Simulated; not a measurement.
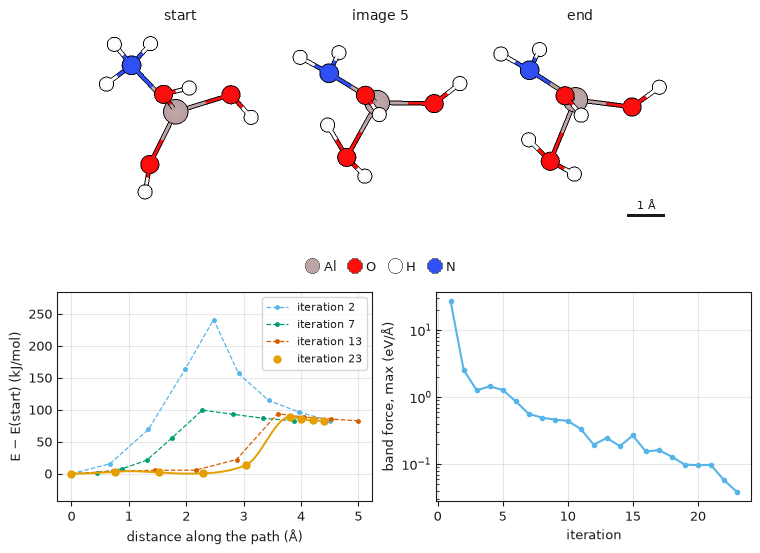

A nudged-elastic-band calculation for AlNH$_{6}$O$_{3}$. Images are numbered from 0 (start) to 8 (end). The plot follows the band through its iterations. A ball-and-stick model, seen from a free direction.

All numbers below come from RKS B3LYP-D4/def2-SVP. Run with 7 movable images; climbing image; force threshold 0.05 eV/Å; iteration limit 41; starting path through a guess of the saddle point.

**How did the profile develop, and is the result final?**

The run is converged, with reservations. The band converged in 23 iterations. The largest component of the band force went from 27 to 0.039 eV/Å. The climbing image converged on the top of the path. Its vibrational analysis gives one imaginary mode (773i cm⁻¹), as a transition state must have. The first iteration put the highest image at 620.9 kJ/mol. The highest point, image 5, lies 89.2 kJ/mol above the start and 6.3 kJ/mol above the end; the end is at +82.8 kJ/mol relative to the start.

Cost: 11 min on 2 threads of Intel(R) Xeon(R) Platinum 8259CL CPU @ 2.50GHz (Skylake/Cascade Lake), with other jobs on the host, peak memory 0.26 GiB.
